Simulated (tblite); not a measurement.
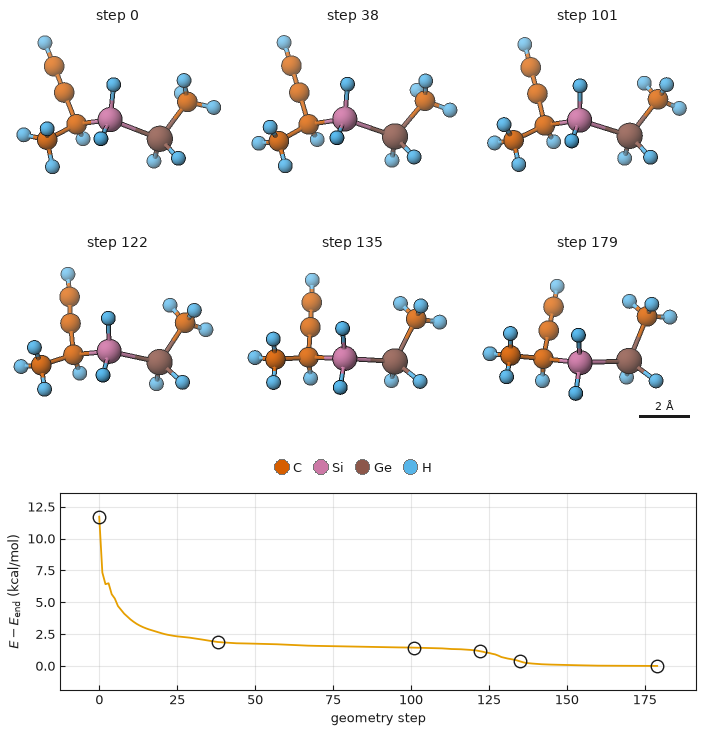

Frames of a relaxation of C₅H₁₂GeSi, marked on the history of the run. A ball-and-stick model, seen at a tilt.

Theory: GFN2-xTB geometry optimisation, gas phase (tblite 0.8.0). 

Q: What happens along the run?

A: After 179 geometry steps the energy has fallen by 11.7 kcal/mol. The largest move after the best rigid fit is that of an H atom, 1.96 Å. By element the largest moves are H 1.96 Å, C 1.38 Å, Si 0.68 Å, Ge 0.30 Å. Some distances before and after: C–Si 1.842 → 1.920 Å, Ge–H 1.570 → 1.514 Å, C–H 1.087 → 1.049 Å, C–H 1.118 → 1.087 Å. Bond angles that change, for instance: H–Ge–H 109.9° → 101.9°, Si–C–H 114.7° → 108.7°, C–C–C 104.8° → 110.7°. Among other motions, groups turn about C–Si by about 55°, C–Ge by about 25°, C–C by about 20°. From step 0 to 38: an H atom moves most (0.53 Å), energy −9.84 kcal/mol. From step 38 to 101: H atoms move most (0.50 Å), energy −0.45 kcal/mol. From step 101 to 122: an H atom moves most (0.58 Å), energy −0.27 kcal/mol. From step 122 to 135: H atoms move most (0.52 Å), energy −0.81 kcal/mol. From step 135 to 179: an H atom moves most (0.50 Å), energy −0.36 kcal/mol.

```
step  E − E(0), kcal/mol
   0                0.00
   1               -4.39
   2               -5.30
   3               -5.23
   4               -6.09
   5               -6.43
   6               -7.02
   7               -7.31
   8               -7.62
   9               -7.85
  10               -8.07
  19               -9.08
  28               -9.47
  37               -9.81
  46               -9.95
  54              -10.00
  63              -10.09
  72              -10.16
  81              -10.20
  90              -10.24
  99              -10.28
 108              -10.33
 117              -10.43
 126              -10.76
 135              -11.36
 143              -11.60
 152              -11.66
 161              -11.70
 170              -11.71
 179              -11.72
```

Cost: the GFN2-xTB geometry optimisation behind this (19 atoms in its input) took 1.6 s of wall time on one thread of Arm Neoverse V1, with a peak memory of 0.18 GiB. The host was shared, so the time is rough.
